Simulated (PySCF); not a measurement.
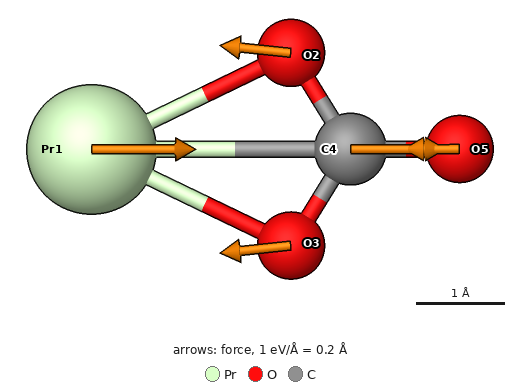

Starting geometry of PrCO₃ (charge +1) with the computed forces as orange arrows. Style: ball-and-stick. Shown face on.

The calculation used RKS PBE0, Pr lcecp-1-SVP with ECP48, O def2-SVP, C def2-SVP; non-relativistic Hamiltonian with scalar-relativistic core potentials; density fitting in PySCF. (symmetry kept (C2v))

Question: Is this structure relaxed? If not, where do the atoms go?

Answer: It isn't relaxed: the largest force vector, on Pr1, is 6.03 eV/Å. The final displacements follow the starting forces only in part (cosine between the two patterns 0.82). The largest move after the best rigid fit is that of Pr1, 0.36 Å. By element the largest moves are Pr 0.36 Å, O 0.15 Å. C stays in place. Near-neighbour distances that change, for instance: Pr1–O2 2.535 → 2.092 Å, Pr1–C4 2.964 → 2.611 Å, O2–C4 1.293 → 1.377 Å, C4–O5 1.250 → 1.174 Å. Among the angles between lasting bonds that change: O2–Pr1–O3 51.4° → 63.3°, O2–C4–O3 116.6° → 105.8°, O2–Pr1–C4 25.7° → 31.7°. The energy falls by 56.7 kcal/mol in 7 geometry steps. Largest force component: 6 eV/Å at the start, 0.0032 eV/Å at the end. Cost: 22 s on 2 threads of Arm Neoverse V1, with other jobs on the host, peak memory 0.71 GiB.
